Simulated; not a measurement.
# Neighbours in BiBr₃, shell by shell

BiBr₃ (space group R32, No. 155), with a = 7.901 Å and c = 9.924 Å. This is the relaxed structure, by PBEsol.

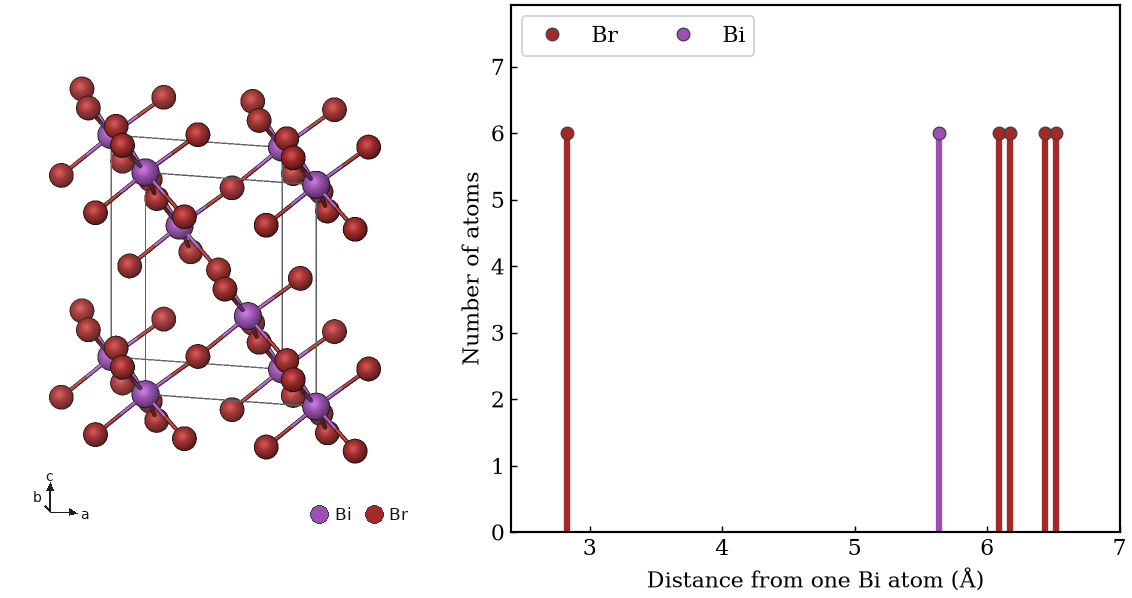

Counting outward from one Bi, the atoms come in shells: 6 Br at 2.83 Å, 6 Bi at 5.63 Å, 6 Br at 6.09 Å and 6 Br at 6.18 Å. These are the distances at which a pair distribution function of the crystal peaks. The nearest other Bi atoms lie 5.63 Å away, 1.99 times as far as the first shell.

| distance (Å) | element | atoms |
| --- | --- | --- |
| 2.831 | Br | 6 |
| 5.635 | Bi | 6 |
| 6.088 | Br | 6 |
| 6.175 | Br | 6 |
| 6.434 | Br | 6 |
| 6.517 | Br | 6 |

The structure was constructed for the calculation and doesn't come from an experiment.

Run time: 59 s on 4 threads of Arm Neoverse N1, shared host (cell relaxation, PBEsol, BiBr3, 4 atoms, k-mesh 6×6×6, cutoff 420 eV).
